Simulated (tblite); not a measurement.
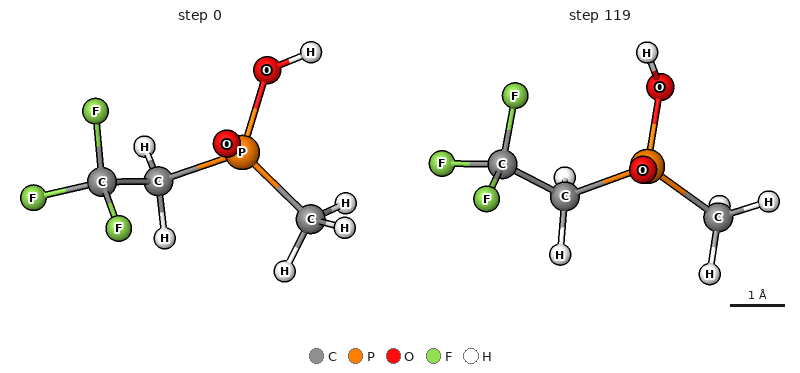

The structure of C$_{3}$H$_{6}$F$_{3}$O$_{2}$P before (left) and after (right) a relaxation, at one scale.

The picture is a ball-and-stick view, seen face on.

Computed with tblite 0.8.0, GFN2-xTB geometry optimisation, gas phase. 

Summarise the run.

Answer. Over 119 geometry steps the energy falls by 26.5 kcal/mol. The largest move after the best rigid fit is that of an H atom, 1.32 Å. By element the largest moves are H 1.32 Å, F 0.82 Å, O 0.64 Å, P 0.40 Å, C 0.37 Å. Near-neighbour distances that change, for instance: O–P 1.699 → 1.602 Å, C–F 1.409 → 1.345 Å, C–F 1.388 → 1.331 Å, C–H 1.141 → 1.085 Å. Bond angles that change, for instance: C–P–O 112.3° → 102.5°, O–P–O 105.9° → 113.4°, O–P–C 107.1° → 114.5°. Groups turn about O–P by about 85°, C–P by about 35°, C–P by about 30°.
